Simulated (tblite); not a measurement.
Si4H9ClO3: frequency calculation

Si4H9ClO3, SMILES [SiH3]O[SiH](O[SiH3])O[SiH2]Cl, computed with GFN2-xTB harmonic vibrations, gas phase (tblite 0.8.0).

It belongs to a series of runs on one base structure; here: H on Si replaced by Cl.

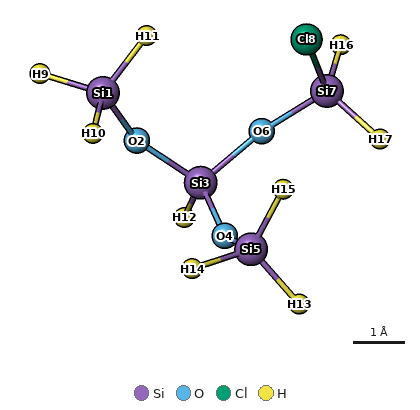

*The structure (ball-and-stick view, seen at a tilt; atoms are numbered from 1 in the order of the input).*

Bond lengths as drawn: Cl–Si 2.00 Å, H–Si 1.44 to 1.46 Å and O–Si 1.61 to 1.63 Å.

## The input
```
{"job": {"kind": "ir", "xc": "GFN2-xTB", "basis": "xTB"}, "charge": 0, "multiplicity": 1}
Si     2.478654    -0.984181     0.071891
O      1.424905    -0.500357    -1.069522
Si    -0.007436     0.125949    -1.436725
O     -0.238598     1.530150    -0.686970
Si    -0.325342     2.346918     0.714389
O     -1.166442    -0.911033    -0.980796
Si    -2.187359    -1.433716     0.150257
Cl    -1.230695    -1.789078     1.868472
H      3.525912    -1.608843    -0.733027
H      2.944996     0.202283     0.791275
H      1.825387    -1.927918     0.976446
H     -0.107381     0.317243    -2.859619
H     -1.384304     3.322242     0.460768
H      0.986865     2.961077     0.916533
H     -0.669890     1.453039     1.821208
H     -2.682223    -2.683999    -0.405406
H     -3.194046    -0.407746     0.390917
```

The first line tells a small driver script what to run in tblite; the rest is the geometry in Å.

Run as:
```bash
OMP_NUM_THREADS=1 python <driver script> task.json out
```

## What the program printed
```
mode    cm-1     km/mol
  1     -33.0      0.24
  2     -15.5      0.69
  3      23.3      1.25
  4      30.8      0.15
  5      48.8      0.25
  6      55.8      0.26
  7      74.3      0.02
  8      84.1      1.44
  9     112.2      7.51
 10     192.9     20.05
 11     253.9     10.33
 12     258.3     14.42
 13     355.3    103.26
 14     490.3     34.19
 15     512.5     69.02
 16     532.1     18.60
 17     586.0     43.84
 18     598.4     51.99
 19     600.6     18.77
 20     605.4     46.82
 21     623.7     43.53
 22     629.2     41.28
 23     636.0     34.39
 24     694.8    223.88
 25     720.4    178.21
 26     746.7    331.10
 27     750.9      7.29
 28     763.4    511.43
 29     776.3    306.42
 30     783.7    128.96
 31     785.0    172.83
 32     807.3    297.20
 33     830.0    442.26
 34    1070.7    613.02
 35    1087.7    614.86
 36    1123.7    421.85
 37    2240.2     94.13
 38    2244.8    511.63
 39    2258.9    405.86
 40    2268.9    400.31
 41    2273.0    106.37
 42    2281.2     80.32
 43    2290.1    317.02
 44    2324.5    145.79
 45    2481.0    249.54
```

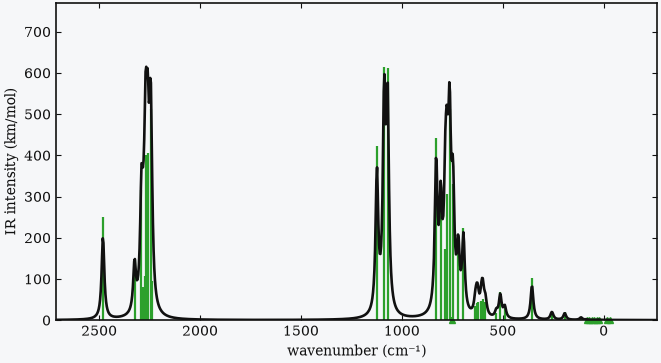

*Harmonic infrared spectrum, unscaled: sticks (degenerate modes added up, dark ones marked on the axis) with a Lorentzian envelope of 16 cm⁻¹ full width, scaled to the tallest stick; imaginary modes are drawn at negative wavenumbers.*

45 modes from 33i to 2481 cm⁻¹, 2 imaginary beyond 8i (33i, 16i cm⁻¹): not a minimum. The strongest line is at 1088 cm⁻¹ (615 km/mol).

## Key numbers

```tsv
quantity	value
outcome	converged
total energy	−779.8469 eV
zero-point energy	55.6200 kcal/mol
hardware	1 CPU thread, shared host
wall time	1.1 s
peak memory	0.18 GiB
```

Hardware used: one thread of Arm Neoverse V1. The machine was shared with other jobs.
